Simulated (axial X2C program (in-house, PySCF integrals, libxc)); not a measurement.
**Run report: FlBr⁻, relativistic diatomic calculation**

FlBr⁻, single determinant with Ω = 0. The distance is the PBE0 minimum at charge −1. Computed at this level: expectation values, HF and Kohn-Sham, two-component X2C with atomic mean-field Coulomb and Gaunt terms, Fl dyall-acv3z, Br dyall-acv3z (cores contracted) (axial X2C program (in-house, PySCF integrals, libxc)).

**Input**
```
{"zs": [114, 35], "q": -1, "bas": ["dyall-acv3z", "dyall-acv3z"], "r0": 2.57, "levels": ["PBE0", "HF", "B3LYP", "PBE50", "r2SCAN"], "nst": 2}
```

The line is the task of a batch: nuclear charges, charge, bases, the levels to run, a first guess of the distance and further settings. This report covers the levels named above. The log is that of the reference distance, started from orbitals converged before.

Hardware: 1 thread of Arm Neoverse N1, 16 GiB of memory available, shared host.

The run was one of a batch that the task file lists, launched with:
```bash
python <driver script> task.json out
```

**The program's output**
```
two-component X2C + atomic mean field  PBE0
basis functions 316  fitting functions 1615  grid points 5807
iter        total energy     max residual
   1     -52246.028169000     1.13e-05
   2     -52246.028169011     1.15e-05
   3     -52246.028169017     2.78e-06
   4     -52246.028169017     7.17e-07
converged
one-electron -71344.29063753  Coulomb 19400.07521823  exact exchange -206.12762327  xc functional -637.10558616  nuclear repulsion 609.00405872  atomic mean-field constant -67.58359901
```

**Expectation values by level of theory**

```
                                             quantity   PBE0      HF  B3LYP  PBE50  r2SCAN
effective field for an electron dipole moment (GV/cm)      –       –      –      –       –
           field gradient at the first nucleus (a.u.)   7.94    9.34   7.85   8.36    8.86
          field gradient at the second nucleus (a.u.)  0.421  0.0282  0.415  0.306   0.428
                           A∥/gI, first nucleus (MHz)      –       –      –      –       –
                          A∥/gI, second nucleus (MHz)      –       –      –      –       –
```

Each column comes from one determinant, in a basis with contracted cores. A dash marks a value that vanishes by symmetry, wasn't computed or didn't converge. The levels disagree widely: the field gradient at the second nucleus runs from 0.0282 to 0.428 a.u. These values aren't reliable properties of the molecule.

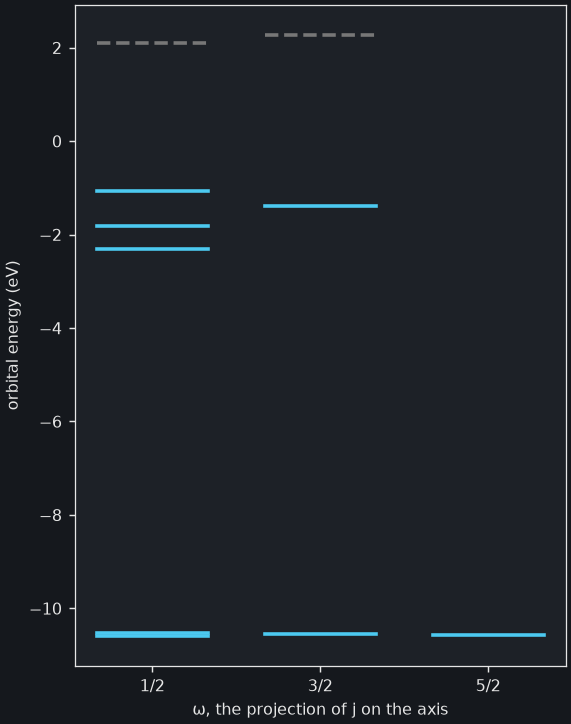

**Figure 1.** Orbital energies (PBE0) near the frontier at 3.47 Å, filled (solid) and empty (dashed); the Kramers partners at −ω are degenerate and not drawn. The highest filled spinor (1/2; 64 % Br p, 31 % Fl p) lies at −1.06 eV, the lowest empty one (1/2; 68 % Fl p, 30 % Fl s) at 2.11 eV.

**Summary**

- outcome: converged; the levels of theory disagree widely
- wall time: 12 s
- peak memory: 0.87 GiB
